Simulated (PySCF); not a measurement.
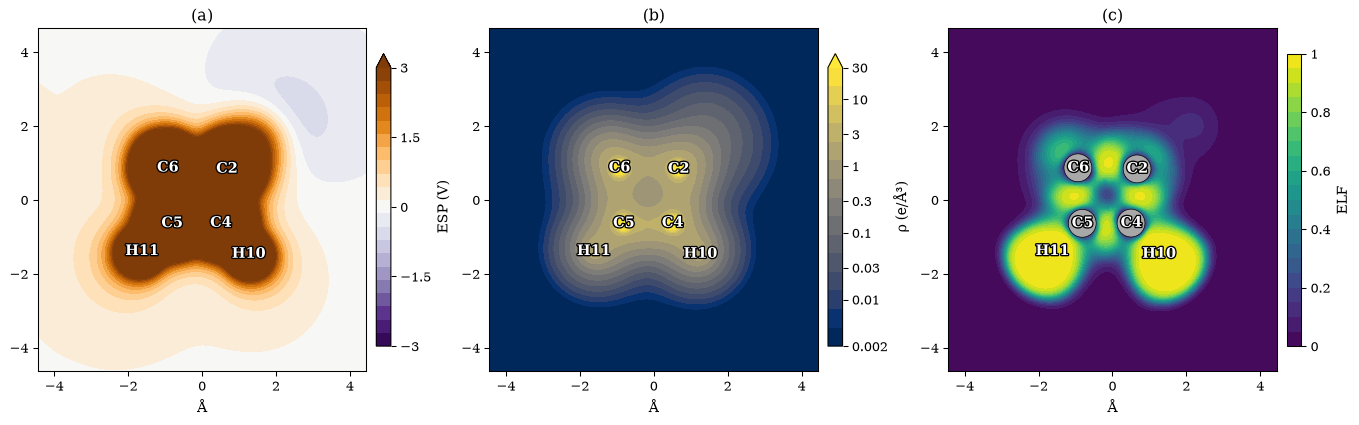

*C5H7Cl (SMILES C[C@]1(Cl)C=CC1). (a) molecular electrostatic potential; (b) total electron density; (c) ELF on the plane of atoms C4, C5 and C6. Grey discs cover the atomic cores in the ELF map.*

Geometry: GFN2-xTB, MD frame at 250 fs, 200 K.

Level of theory: PBE0/pcSseg-1, SCF density, gas phase, non-relativistic (PySCF).

```csv
atom,x (Å),y (Å),z (Å)
C,1.7591,-0.1288,-0.3246
C,0.2740,-0.5455,-0.1175
Cl,0.0841,-2.3030,-0.2500
C,-0.7490,0.2450,-0.8374
C,-1.2978,0.7940,0.2305
C,-0.4513,0.0114,1.2021
H,1.8530,0.9108,0.0425
H,2.4136,-0.7742,0.2518
H,2.0305,-0.2256,-1.3528
H,-0.8414,0.5011,-1.9350
H,-2.0204,1.6147,0.4515
H,0.2568,0.5394,1.8337
H,-0.9049,-0.6650,1.8880
```

Describe what can be read from this map.

Answer. The plane passes through C and H nuclei. C–C (1.32 Å): the density is about 2.4 e/Å³ at the midpoint; the ELF peaks at about 0.90 between the atoms: a short, multiple covalent bond. C–C (1.48 Å): the density is about 1.8 e/Å³ at the midpoint; the ELF peaks at about 0.95 between the atoms (a covalent bond). Outside the dense part of the molecule the potential is most negative (−0.5 V) near Cl3, which lies off the plane.

Run time: the PBE0/pcSseg-1 NMR shielding run behind this (13 atoms in its input) needed 50 s of wall time on one thread (processor not recorded).
